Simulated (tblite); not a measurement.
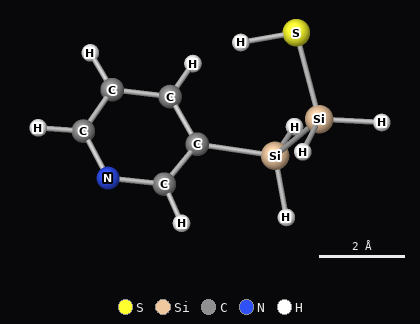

**Figure 1.** The structure as given in the input (ball-and-stick view, seen at a tilt).

# Geometry relaxation, with input and output: C$_{5}$H$_{9}$NSSi$_{2}$

C$_{5}$H$_{9}$NSSi$_{2}$, SMILES S[SiH2][SiH2]c1cccnc1, computed with GFN2-xTB geometry optimisation, gas phase (tblite 0.8.0).

It belongs to a series of runs on one base structure; here: ring CH replaced by N.

What the program printed:
```
step      E/eV     max force
  0    -677.78799    1.834
  1    -677.88320    0.538
  2    -677.90423    0.323
  3    -677.91661    0.296
  4    -677.92337    0.288
  5    -677.93359    0.190
  6    -677.93835    0.166
  7    -677.94315    0.176
  8    -677.94711    0.207
  9    -677.95002    0.139
 10    -677.95157    0.108
 11    -677.95258    0.093
 12    -677.95349    0.085
 13    -677.95420    0.078
 14    -677.95465    0.042
 15    -677.95495    0.041
 16    -677.95521    0.044
 17    -677.95546    0.047
 18    -677.95564    0.032
 19    -677.95575    0.021
 20    -677.95583    0.019
 21    -677.95591    0.024
 22    -677.95598    0.023
 23    -677.95604    0.016
 24    -677.95608    0.014
 25    -677.95612    0.015
 26    -677.95616    0.019
 27    -677.95621    0.017
 28    -677.95626    0.014
 29    -677.95630    0.015
 30    -677.95635    0.022
 31    -677.95642    0.030
 32    -677.95650    0.028
 33    -677.95657    0.017
 34    -677.95661    0.015
 35    -677.95665    0.016
 36    -677.95671    0.024
 37    -677.95679    0.029
 38    -677.95690    0.025
 39    -677.95701    0.023
 40    -677.95709    0.019
 41    -677.95716    0.021
 42    -677.95723    0.020
 43    -677.95729    0.021
 44    -677.95736    0.025
 45    -677.95742    0.022
 46    -677.95748    0.021
 47    -677.95754    0.018
 48    -677.95760    0.019
 49    -677.95766    0.018
 50    -677.95773    0.019
 51    -677.95779    0.017
 52    -677.95784    0.015
 53    -677.95787    0.013
 54    -677.95791    0.016
 55    -677.95796    0.020
 56    -677.95802    0.026
 57    -677.95810    0.026
 58    -677.95820    0.026
 59    -677.95828    0.026
 60    -677.95834    0.022
 61    -677.95840    0.024
 62    -677.95847    0.025
 63    -677.95858    0.029
 64    -677.95864    0.023
 65    -677.95868    0.014
 66    -677.95871    0.014
 67    -677.95874    0.017
 68    -677.95879    0.019
 69    -677.95885    0.024
 70    -677.95891    0.019
 71    -677.95894    0.016
 72    -677.95896    0.012
 73    -677.95899    0.014
 74    -677.95902    0.014
 75    -677.95905    0.015
 76    -677.95908    0.018
 77    -677.95912    0.019
 78    -677.95917    0.018
 79    -677.95921    0.016
 80    -677.95925    0.015
 81    -677.95929    0.013
 82    -677.95933    0.021
 83    -677.95939    0.026
 84    -677.95946    0.022
 85    -677.95954    0.029
 86    -677.95965    0.029
 87    -677.95977    0.031
 88    -677.95988    0.033
 89    -677.95997    0.019
 90    -677.96005    0.022
 91    -677.96014    0.028
 92    -677.96028    0.044
 93    -677.96047    0.052
 94    -677.96068    0.042
 95    -677.96086    0.037
 96    -677.96097    0.032
 97    -677.96106    0.029
 98    -677.96114    0.022
 99    -677.96124    0.022
100    -677.96135    0.030
101    -677.96146    0.028
102    -677.96153    0.016
103    -677.96155    0.010
104    -677.96156    0.009
```

Trajectory as extended XYZ (Å, eV, eV/Å), 12 of the 105 frames kept, from step=0 to step=104:
```
18
Properties=species:S:1:pos:R:3:forces:R:3 step=0 energy=-677.78799
S     3.1156    1.1791    0.5626   -0.3200   0.3780   0.1280
Si    2.5562   -0.8344    1.0435    0.0800  -0.7820   0.6010
Si    0.9160   -1.6184   -0.3686    0.2390  -0.5410  -0.4000
C    -0.5127   -0.4052   -0.3244   -0.3600  -0.2670   0.2460
C    -0.6178    0.6572   -1.2062   -0.1510   0.6240  -0.4700
C    -1.6931    1.5426   -1.1218    0.3880  -0.3360   0.1180
C    -2.6276    1.3340   -0.1310   -0.1910  -0.9370   1.1080
N    -2.5611    0.3167    0.7588    1.2570  -0.0620  -1.1360
C    -1.5157   -0.5396    0.6398   -1.3670   1.2190   0.1020
H     1.9118    1.7343    0.8403    0.4910  -0.2610  -0.1260
H     2.0692   -0.8464    2.4556    0.2960   0.1270  -0.3850
H     3.7733   -1.6931    0.9657   -0.3310   0.5680   0.0580
H     0.4331   -2.9601    0.0670    0.1010   0.3990  -0.1620
H     1.4211   -1.7149   -1.7704   -0.2500  -0.0100   0.3240
H     0.1241    0.8279   -1.9906   -0.1440  -0.2010   0.3240
H    -1.7895    2.3790   -1.7922    0.0200   0.0270  -0.1040
H    -3.4806    1.9963   -0.0094    0.1130  -0.1430   0.0230
H    -1.5310   -1.3486    1.3697    0.1300   0.1960  -0.2490
18
Properties=species:S:1:pos:R:3:forces:R:3 step=9 energy=-677.95002
S     3.1190    1.1389    0.5961    0.0420   0.1150  -0.0250
Si    2.5287   -0.8798    1.0722    0.0380  -0.0810   0.1060
Si    0.9052   -1.6288   -0.3933    0.0250  -0.0750  -0.0150
C    -0.5390   -0.4172   -0.3431    0.0420  -0.0010  -0.0150
C    -0.6259    0.6618   -1.2190   -0.0230  -0.0310   0.0360
C    -1.6866    1.5450   -1.1109   -0.0460   0.0310  -0.0490
C    -2.6288    1.3276   -0.1153    0.0270  -0.0190  -0.0240
N    -2.5490    0.3204    0.7382   -0.0700   0.0170   0.0260
C    -1.5392   -0.5183    0.6214    0.0280  -0.0090   0.0180
H     1.9421    1.7025    0.8293    0.0080  -0.0110  -0.0130
H     2.1205   -0.8143    2.4777    0.0210  -0.0210  -0.0070
H     3.7998   -1.5889    0.9858    0.0070   0.0480   0.0190
H     0.4238   -2.9433    0.0384   -0.0370  -0.0250  -0.0240
H     1.3748   -1.7270   -1.7813   -0.0470   0.0050  -0.0020
H     0.1367    0.7971   -1.9753   -0.0720   0.0420  -0.0040
H    -1.7859    2.3764   -1.7913    0.0020   0.0420   0.0090
H    -3.4864    1.9781    0.0134    0.0790  -0.0090  -0.0300
H    -1.5185   -1.3239    1.3452   -0.0240  -0.0180  -0.0060
18
Properties=species:S:1:pos:R:3:forces:R:3 step=19 energy=-677.95575
S     3.1253    1.1428    0.6000    0.0050   0.0090  -0.0020
Si    2.5388   -0.8833    1.0847   -0.0010  -0.0080  -0.0130
Si    0.9080   -1.6378   -0.3866   -0.0040   0.0070   0.0020
C    -0.5347   -0.4183   -0.3420   -0.0090   0.0040   0.0060
C    -0.6298    0.6583   -1.2209    0.0000   0.0060   0.0060
C    -1.6889    1.5437   -1.1136    0.0030   0.0060  -0.0070
C    -2.6281    1.3263   -0.1173    0.0080  -0.0060   0.0070
N    -2.5523    0.3171    0.7341   -0.0130  -0.0040   0.0040
C    -1.5393   -0.5203    0.6196   -0.0130   0.0070   0.0050
H     1.9442    1.7003    0.8199   -0.0130   0.0060  -0.0090
H     2.1352   -0.8213    2.4904    0.0000  -0.0100   0.0090
H     3.8241   -1.5632    1.0019    0.0190  -0.0050   0.0040
H     0.4052   -2.9535    0.0214   -0.0030   0.0000   0.0060
H     1.3495   -1.7278   -1.7838    0.0090   0.0030  -0.0020
H     0.1216    0.8036   -1.9853    0.0000  -0.0170   0.0050
H    -1.7841    2.3827   -1.7851    0.0030   0.0130  -0.0160
H    -3.4771    1.9858    0.0098    0.0090  -0.0100   0.0080
H    -1.5264   -1.3287    1.3410    0.0010  -0.0010  -0.0140
18
Properties=species:S:1:pos:R:3:forces:R:3 step=28 energy=-677.95626
S     3.1225    1.1451    0.6022    0.0020   0.0020   0.0020
Si    2.5446   -0.8855    1.0836   -0.0060   0.0030  -0.0090
Si    0.9078   -1.6358   -0.3840    0.0030   0.0020   0.0030
C    -0.5357   -0.4169   -0.3389   -0.0060  -0.0030  -0.0010
C    -0.6305    0.6584   -1.2191    0.0080   0.0010  -0.0020
C    -1.6879    1.5463   -1.1138    0.0010  -0.0090   0.0000
C    -2.6270    1.3287   -0.1173    0.0030  -0.0050   0.0130
N    -2.5550    0.3172    0.7319   -0.0070  -0.0050   0.0090
C    -1.5427   -0.5212    0.6193   -0.0090   0.0040  -0.0010
H     1.9376    1.7008    0.8088   -0.0070  -0.0090  -0.0080
H     2.1404   -0.8318    2.4894   -0.0020  -0.0020   0.0140
H     3.8343   -1.5588    1.0063    0.0050   0.0010  -0.0090
H     0.4010   -2.9504    0.0231    0.0030   0.0000   0.0050
H     1.3508   -1.7243   -1.7810    0.0040   0.0010  -0.0020
H     0.1210    0.7955   -1.9844    0.0050   0.0110  -0.0070
H    -1.7825    2.3846   -1.7872    0.0050  -0.0020   0.0000
H    -3.4752    1.9882    0.0132    0.0070   0.0000  -0.0040
H    -1.5322   -1.3338    1.3361   -0.0080   0.0100  -0.0030
18
Properties=species:S:1:pos:R:3:forces:R:3 step=38 energy=-677.95690
S     3.1151    1.1506    0.6142   -0.0170  -0.0070   0.0080
Si    2.5508   -0.8861    1.0864   -0.0070   0.0130  -0.0200
Si    0.9081   -1.6323   -0.3774    0.0190  -0.0130   0.0080
C    -0.5402   -0.4198   -0.3369    0.0080   0.0020   0.0040
C    -0.6287    0.6569   -1.2159    0.0040   0.0110   0.0030
C    -1.6834    1.5473   -1.1116   -0.0170  -0.0090  -0.0130
C    -2.6247    1.3331   -0.1168    0.0020   0.0010   0.0250
N    -2.5603    0.3191    0.7298   -0.0030  -0.0130   0.0040
C    -1.5523   -0.5245    0.6164    0.0020   0.0070  -0.0020
H     1.9126    1.6843    0.7725   -0.0010   0.0020  -0.0070
H     2.1524   -0.8509    2.4945    0.0050   0.0020   0.0140
H     3.8464   -1.5462    0.9921   -0.0010  -0.0080  -0.0030
H     0.4053   -2.9465    0.0344    0.0010  -0.0080  -0.0010
H     1.3573   -1.7190   -1.7727   -0.0060  -0.0050  -0.0010
H     0.1245    0.7972   -1.9789    0.0120  -0.0080  -0.0010
H    -1.7761    2.3835   -1.7869    0.0070   0.0210  -0.0040
H    -3.4667    2.0000    0.0156   -0.0060  -0.0030  -0.0040
H    -1.5488   -1.3405    1.3297   -0.0030   0.0140  -0.0080
18
Properties=species:S:1:pos:R:3:forces:R:3 step=47 energy=-677.95754
S     3.0969    1.1603    0.6322   -0.0140  -0.0110  -0.0020
Si    2.5541   -0.8853    1.0902   -0.0020   0.0120  -0.0090
Si    0.9086   -1.6341   -0.3680    0.0080  -0.0030  -0.0020
C    -0.5388   -0.4188   -0.3329   -0.0090  -0.0100  -0.0050
C    -0.6234    0.6593   -1.2113    0.0040   0.0070   0.0080
C    -1.6785    1.5503   -1.1103    0.0030   0.0050   0.0030
C    -2.6227    1.3378   -0.1173    0.0080   0.0000   0.0130
N    -2.5641    0.3203    0.7253   -0.0050  -0.0110   0.0020
C    -1.5577   -0.5249    0.6127    0.0000  -0.0030   0.0080
H     1.8772    1.6700    0.7266   -0.0020   0.0020  -0.0010
H     2.1745   -0.8672    2.5044    0.0030  -0.0030   0.0020
H     3.8515   -1.5385    0.9712    0.0000   0.0010   0.0030
H     0.4141   -2.9522    0.0434   -0.0070   0.0110   0.0000
H     1.3559   -1.7219   -1.7640   -0.0030  -0.0040  -0.0010
H     0.1346    0.7979   -1.9703    0.0000   0.0050  -0.0020
H    -1.7662    2.3902   -1.7819    0.0070   0.0070  -0.0090
H    -3.4625    2.0073    0.0173    0.0020  -0.0040  -0.0160
H    -1.5623   -1.3442    1.3212    0.0060  -0.0010   0.0080
18
Properties=species:S:1:pos:R:3:forces:R:3 step=57 energy=-677.95810
S     3.0685    1.1708    0.6397   -0.0070  -0.0190  -0.0010
Si    2.5534   -0.8841    1.0906    0.0150   0.0150   0.0070
Si    0.9079   -1.6364   -0.3642    0.0070  -0.0130   0.0020
C    -0.5366   -0.4194   -0.3286   -0.0080  -0.0090  -0.0110
C    -0.6141    0.6625   -1.2023    0.0110   0.0080   0.0030
C    -1.6668    1.5559   -1.1030    0.0010   0.0030  -0.0040
C    -2.6185    1.3388   -0.1183    0.0020   0.0000  -0.0030
N    -2.5658    0.3186    0.7217   -0.0140  -0.0050  -0.0070
C    -1.5596   -0.5275    0.6121    0.0100   0.0160   0.0180
H     1.8368    1.6582    0.6847   -0.0050  -0.0030   0.0040
H     2.1954   -0.8856    2.5115   -0.0080   0.0030  -0.0170
H     3.8552   -1.5254    0.9545    0.0030   0.0070  -0.0020
H     0.4086   -2.9497    0.0539   -0.0060  -0.0040   0.0020
H     1.3513   -1.7316   -1.7611    0.0000  -0.0010   0.0020
H     0.1469    0.8026   -1.9576    0.0120   0.0040  -0.0040
H    -1.7457    2.3991   -1.7719   -0.0070   0.0070   0.0000
H    -3.4611    2.0066    0.0062    0.0020  -0.0070   0.0100
H    -1.5645   -1.3470    1.3205   -0.0080   0.0000   0.0030
18
Properties=species:S:1:pos:R:3:forces:R:3 step=66 energy=-677.95871
S     3.0314    1.1803    0.6389    0.0030  -0.0040  -0.0010
Si    2.5570   -0.8837    1.0863    0.0040   0.0020   0.0010
Si    0.9060   -1.6453   -0.3567   -0.0010  -0.0030  -0.0040
C    -0.5313   -0.4193   -0.3237   -0.0010   0.0000   0.0020
C    -0.5986    0.6687   -1.1914    0.0010   0.0020   0.0050
C    -1.6512    1.5631   -1.0953   -0.0020  -0.0030   0.0000
C    -2.6139    1.3378   -0.1230    0.0000   0.0060   0.0020
N    -2.5679    0.3151    0.7140   -0.0040   0.0050   0.0030
C    -1.5586   -0.5279    0.6124    0.0000   0.0060   0.0050
H     1.7875    1.6372    0.6463   -0.0100   0.0000   0.0060
H     2.2033   -0.9024    2.5078    0.0040   0.0050  -0.0090
H     3.8689   -1.5000    0.9335    0.0010   0.0020   0.0050
H     0.3942   -2.9515    0.0682    0.0060  -0.0040   0.0010
H     1.3461   -1.7467   -1.7537    0.0000  -0.0090  -0.0040
H     0.1700    0.8118   -1.9390   -0.0020   0.0030   0.0030
H    -1.7241    2.4130   -1.7569    0.0020  -0.0060   0.0000
H    -3.4600    2.0016   -0.0024    0.0000   0.0070  -0.0050
H    -1.5676   -1.3455    1.3230    0.0000  -0.0100  -0.0100
18
Properties=species:S:1:pos:R:3:forces:R:3 step=76 energy=-677.95908
S     3.0031    1.1890    0.6353    0.0120  -0.0010  -0.0040
Si    2.5617   -0.8826    1.0794   -0.0030  -0.0010   0.0040
Si    0.9050   -1.6520   -0.3540   -0.0040   0.0020   0.0000
C    -0.5288   -0.4199   -0.3190    0.0000  -0.0020   0.0020
C    -0.5884    0.6733   -1.1809    0.0040  -0.0030   0.0000
C    -1.6412    1.5680   -1.0889    0.0030  -0.0060  -0.0080
C    -2.6101    1.3418   -0.1229    0.0120   0.0090   0.0010
N    -2.5688    0.3173    0.7123   -0.0020  -0.0010  -0.0110
C    -1.5616   -0.5286    0.6112   -0.0050  -0.0050  -0.0030
H     1.7501    1.6197    0.6294   -0.0140   0.0080   0.0070
H     2.2133   -0.9078    2.5020    0.0040   0.0020  -0.0040
H     3.8816   -1.4811    0.9242   -0.0050   0.0020  -0.0020
H     0.3941   -2.9558    0.0794    0.0000   0.0010   0.0050
H     1.3400   -1.7667   -1.7518   -0.0040   0.0020  -0.0010
H     0.1852    0.8196   -1.9226   -0.0010   0.0000  -0.0010
H    -1.7092    2.4174   -1.7515   -0.0010   0.0010   0.0070
H    -3.4561    2.0069   -0.0077    0.0040  -0.0030   0.0050
H    -1.5786   -1.3523    1.3144    0.0010  -0.0040   0.0030
18
Properties=species:S:1:pos:R:3:forces:R:3 step=85 energy=-677.95954
S     2.9817    1.1964    0.6108   -0.0150   0.0060   0.0040
Si    2.5603   -0.8767    1.0691    0.0020  -0.0010   0.0080
Si    0.9030   -1.6605   -0.3553   -0.0100  -0.0020   0.0000
C    -0.5273   -0.4247   -0.3199   -0.0050  -0.0110   0.0030
C    -0.5794    0.6730   -1.1767    0.0090  -0.0090   0.0100
C    -1.6298    1.5704   -1.0846    0.0020  -0.0120  -0.0120
C    -2.6024    1.3422   -0.1226    0.0160   0.0240   0.0020
N    -2.5684    0.3135    0.7076   -0.0050   0.0100  -0.0130
C    -1.5642   -0.5358    0.6053   -0.0040   0.0000   0.0020
H     1.7264    1.6222    0.6586    0.0190   0.0010   0.0020
H     2.2149   -0.8942    2.4928    0.0010   0.0040  -0.0070
H     3.8841   -1.4678    0.9196   -0.0020   0.0060  -0.0100
H     0.3932   -2.9592    0.0944   -0.0020  -0.0020   0.0010
H     1.3226   -1.7873   -1.7569    0.0060   0.0010   0.0060
H     0.2006    0.8213   -1.9114   -0.0110   0.0000  -0.0060
H    -1.6937    2.4224   -1.7445    0.0020   0.0010   0.0160
H    -3.4434    2.0127   -0.0041   -0.0100  -0.0050   0.0010
H    -1.5869   -1.3614    1.3062    0.0070  -0.0110  -0.0060
18
Properties=species:S:1:pos:R:3:forces:R:3 step=95 energy=-677.96086
S     2.8817    1.2372    0.5760   -0.0030   0.0160   0.0030
Si    2.5602   -0.8513    1.0409    0.0020  -0.0110   0.0040
Si    0.8907   -1.6941   -0.3351   -0.0150   0.0110  -0.0090
C    -0.5331   -0.4511   -0.3191   -0.0070  -0.0040  -0.0150
C    -0.5458    0.6644   -1.1549    0.0050   0.0040   0.0170
C    -1.5759    1.5847   -1.0601   -0.0110  -0.0120  -0.0030
C    -2.5692    1.3590   -0.1184    0.0040   0.0080   0.0060
N    -2.5767    0.3094    0.6861   -0.0060  -0.0110  -0.0350
C    -1.5924   -0.5625    0.5801    0.0150   0.0020   0.0050
H     1.6132    1.6117    0.6715    0.0110   0.0070   0.0010
H     2.2608   -0.8844    2.4741    0.0020   0.0010   0.0030
H     3.9013   -1.3856    0.8447    0.0040   0.0000  -0.0060
H     0.3894   -2.9786    0.1618   -0.0020   0.0010  -0.0080
H     1.2936   -1.8516   -1.7378    0.0140  -0.0200  -0.0020
H     0.2470    0.8113   -1.8765   -0.0040  -0.0100   0.0140
H    -1.6067    2.4538   -1.7003   -0.0070  -0.0140   0.0170
H    -3.3983    2.0435    0.0024    0.0010   0.0190  -0.0030
H    -1.6485   -1.4096    1.2529   -0.0030   0.0110   0.0110
18
Properties=species:S:1:pos:R:3:forces:R:3 step=104 energy=-677.96156
S     2.8562    1.2533    0.5625   -0.0020   0.0030   0.0030
Si    2.5580   -0.8398    1.0280   -0.0010  -0.0080  -0.0050
Si    0.8858   -1.7060   -0.3331   -0.0040   0.0060   0.0060
C    -0.5386   -0.4636   -0.3216   -0.0030   0.0010  -0.0040
C    -0.5378    0.6587   -1.1479   -0.0010   0.0010  -0.0010
C    -1.5596    1.5878   -1.0506   -0.0030  -0.0040  -0.0060
C    -2.5607    1.3639   -0.1175    0.0000  -0.0020  -0.0010
N    -2.5842    0.3049    0.6741    0.0030   0.0000  -0.0010
C    -1.6046   -0.5727    0.5701    0.0020   0.0010   0.0030
H     1.5904    1.6236    0.6979    0.0060   0.0040   0.0010
H     2.2743   -0.8731    2.4645    0.0040  -0.0030  -0.0010
H     3.9029   -1.3590    0.8155    0.0000   0.0010  -0.0010
H     0.3855   -2.9855    0.1770   -0.0010  -0.0010   0.0030
H     1.2953   -1.8890   -1.7312   -0.0020  -0.0010   0.0010
H     0.2597    0.8016   -1.8645    0.0030   0.0070   0.0050
H    -1.5786    2.4639   -1.6807    0.0020  -0.0010   0.0000
H    -3.3814    2.0587    0.0057    0.0000  -0.0020  -0.0010
H    -1.6712   -1.4213    1.2399   -0.0020  -0.0020   0.0010
```

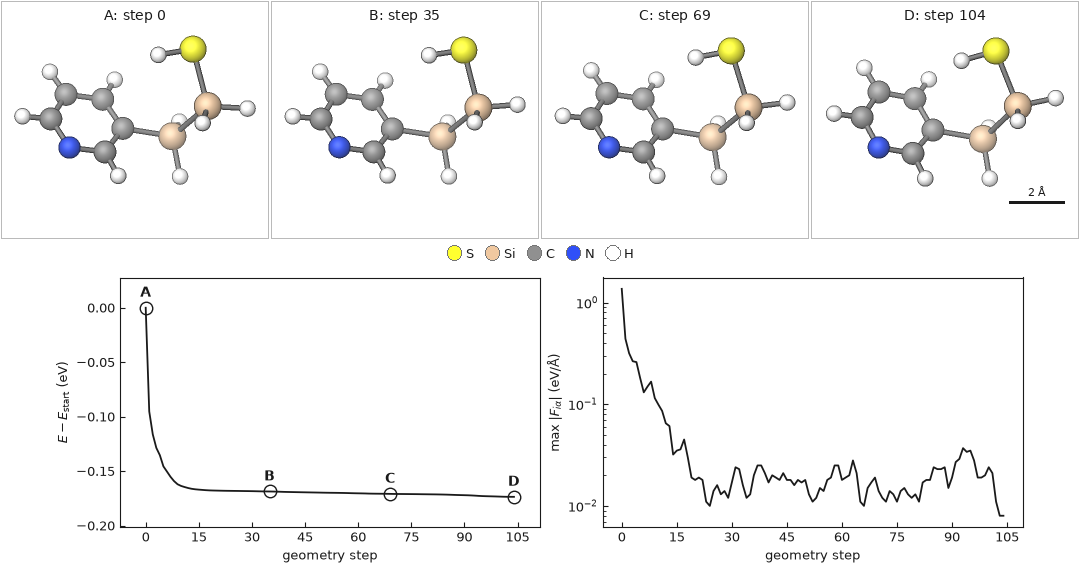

**Figure 2.** Frames of the relaxation (ball-and-stick view, seen at a tilt) above the curves, on which the letters mark them (steps are counted from 0).

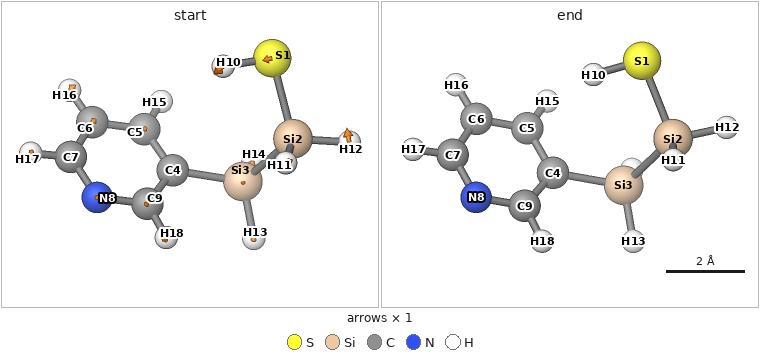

**Figure 3.** Before (left) and after (right) the relaxation, at one scale (ball-and-stick view, seen at a tilt). The orange arrows give the displacements, at true length. The energy falls by 0.174 eV in 104 geometry steps. The largest force component goes from 1.4 to 0.008 eV/Å. The largest move after the best rigid fit is that of H12, 0.39 Å. Largest moves by element: H 0.39 Å, S 0.27 Å, C 0.16 Å, Si 0.10 Å, N 0.09 Å. Among the contacts that change: N8–C9 1.357 → 1.319 Å, C7–N8 1.353 → 1.322 Å, Si2–H11 1.494 → 1.465 Å, S1–H10 1.354 → 1.326 Å. Among the angles that change: S1–Si2–H12 108.4° → 100.7°, Si3–Si2–H12 110.7° → 116.5°, Si3–Si2–H11 110.2° → 115.3°. (Atoms are counted from 1 in the order of the input.)

This output came from the following input.

The input:
```
{"job": {"kind": "relax", "xc": "GFN2-xTB", "basis": "xTB"}, "charge": 0, "multiplicity": 1}
S      3.115600     1.179100     0.562600
Si     2.556200    -0.834400     1.043500
Si     0.916000    -1.618400    -0.368600
C     -0.512700    -0.405200    -0.324400
C     -0.617800     0.657200    -1.206200
C     -1.693100     1.542600    -1.121800
C     -2.627600     1.334000    -0.131000
N     -2.561100     0.316700     0.758800
C     -1.515700    -0.539600     0.639800
H      1.911800     1.734300     0.840300
H      2.069200    -0.846400     2.455600
H      3.773300    -1.693100     0.965700
H      0.433100    -2.960100     0.067000
H      1.421100    -1.714900    -1.770400
H      0.124100     0.827900    -1.990600
H     -1.789500     2.379000    -1.792200
H     -3.480600     1.996300    -0.009400
H     -1.531000    -1.348600     1.369700
```

The first line tells a small driver script what to run in tblite; the rest is the geometry in Å.

Launch command:
```bash
OMP_NUM_THREADS=1 python <driver script> task.json out
```

Key numbers:

```csv
quantity,value
outcome,converged
total energy,−677.9616 eV
hardware,"1 CPU thread, shared host"
wall time,1.7 s
peak memory,0.18 GiB
```

Hardware: one thread of Arm Neoverse N1. The machine was shared with other jobs.
